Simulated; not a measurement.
# MgSn3S6: the cost of one run

Computed with an electronic-structure code (DFT PBE, scalar-relativistic, plane waves, PAW, unless a step's input says otherwise).

### Step 1. The system as given

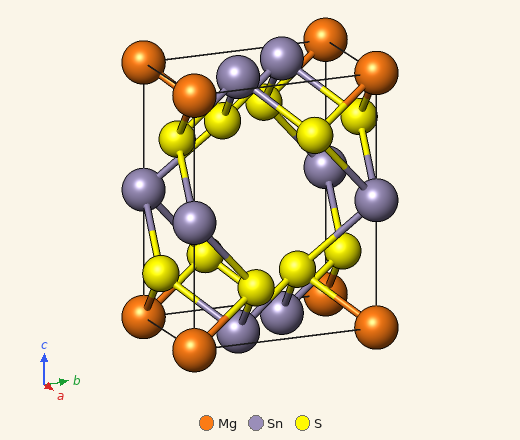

The starting structure, seen slightly off an axis (magnesium orange, tin purple, sulfur yellow). Atoms on the faces are drawn again on the opposite ones.

Structure file:

```cif
data_structure
_symmetry_space_group_name_H-M 'P-31m'
_symmetry_Int_Tables_number 162
_cell_length_a 6.4728
_cell_length_b 6.4728
_cell_length_c 6.7949
_cell_angle_alpha 90.000
_cell_angle_beta 90.000
_cell_angle_gamma 120.000
_cell_volume 246.55
loop_
_atom_site_label
_atom_site_type_symbol
_atom_site_symmetry_multiplicity
_atom_site_Wyckoff_symbol
_atom_site_fract_x
_atom_site_fract_y
_atom_site_fract_z
_atom_site_occupancy
Mg1 Mg 1 a 0.00000 0.00000 0.00000 1
Sn1 Sn 2 c 0.33333 0.66667 0.00000 1
Sn2 Sn 1 b 0.00000 0.00000 0.50000 1
S1 S 6 k 0.33900 0.00000 0.21495 1
```

The start is the relaxed end of an invented cell (made as: 3-, 6-connected net, the two elements on its two kinds of vertex, guests in its cages (P-31m, No. 162)), taken up again for a closer look.

### Step 2. The guess as it stands, on a coarse mesh

Contents of input.yaml:

```yaml
crystal:
  lattice:
    - [6.4728472, 0.0, 0.0]
    - [-3.2364236, 5.6056501, 0.0]
    - [0.0, 0.0, 6.7949221]
  atoms:
    - { symbol: Mg, position: [0.0, 0.0, 0.0] }
    - { symbol: Sn, position: [0.3333333, 0.6666667, 0.0] }
    - { symbol: Sn, position: [0.6666667, 0.3333333, 0.0] }
    - { symbol: Sn, position: [0.0, 0.0, 0.5] }
    - { symbol: S, position: [0.338997, 0.0, 0.214953] }
    - { symbol: S, position: [0.0, 0.338997, 0.214953] }
    - { symbol: S, position: [0.661003, 0.661003, 0.214953] }
    - { symbol: S, position: [0.0, 0.661003, 0.785047] }
    - { symbol: S, position: [0.661003, 0.0, 0.785047] }
    - { symbol: S, position: [0.338997, 0.338997, 0.785047] }
basis:
  ecutwfc: 420
kpoints:
  mp_grid: { grid: [3, 3, 4] }
hamiltonian:
  xc: pbe
scf:
  occupations: { method: gaussian, width: 0.1 }
  lower_state_search: "off"
output:
  forces: true
  stress: true
  eigenvalues: true
```

On the command line:

```console
$ dft run input.yaml --threads 4 --pin off --max-ram 8192MiB --backend cpu --events-out ev --progress --plain --runs-dir out
```

What time and memory should one allow on 4 threads of Arm Neoverse V1, shared host?

About 2.8 s, with a peak of 0.7 GiB.
